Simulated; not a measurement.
# States layer by layer in F/Ir(100)

The density of states of F/Ir(100), projected onto the atoms of each layer (PBE, 6 × 6 k-points in the plane). Symbols along the top name the layers, the dashed line is the Fermi level. The brightest or darkest 1 % of values share one colour.

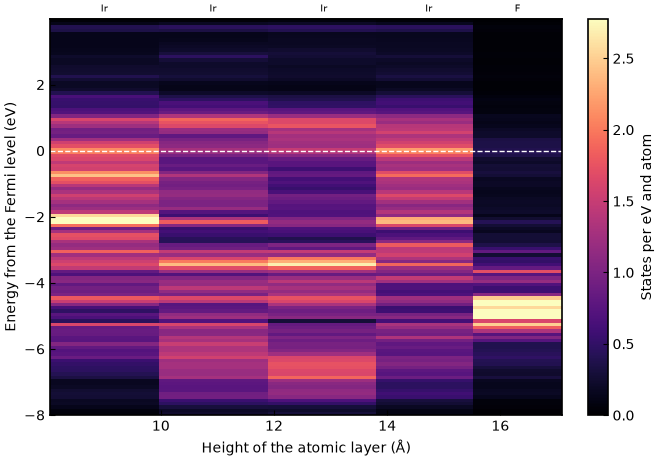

The filled F states in this window gather around −4.9 eV: 58 % of them lie within 0.75 eV of it. Within 1 eV of the Fermi level the Ir layers at 9.0 and 14.7 Å have the most states, 1.58 per eV and atom, and the F layer at 16.3 Å the fewest, 0.26. There is one F atom to 14.7 Å² of surface. F sits on the upper face alone, in hollows; whether it would rather sit elsewhere isn't told here. The lower face is bare. Spin–orbit coupling is left out.

Values given without a source come from calculations.

Cost of the run (relaxation of atoms and DOS, PBE, Ir8F, 18 atoms, k-mesh 6×6×1, cutoff 420 eV): 4.5 min of wall time on 4 threads of Arm Neoverse V2, shared host.
